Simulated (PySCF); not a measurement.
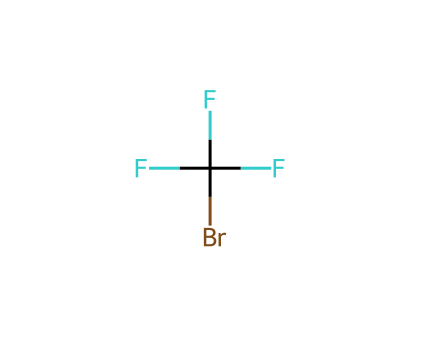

The picture comes from a calculation with PySCF.

2D structure.

Q: Transcribe the drawing into SMILES.

A: FC(F)(F)Br

Q: Give the formula, hydrogens included.

A: CBrF3.

Q: An optimisation with PBE0-D3(BJ)/def2-SVP gave a structure of which point group?

A: C3v.

Time and hardware: the PBE0-D3(BJ)/def2-SVP geometry optimisation behind this (5 atoms in its input) took 14 s of wall time on one thread (processor not recorded).
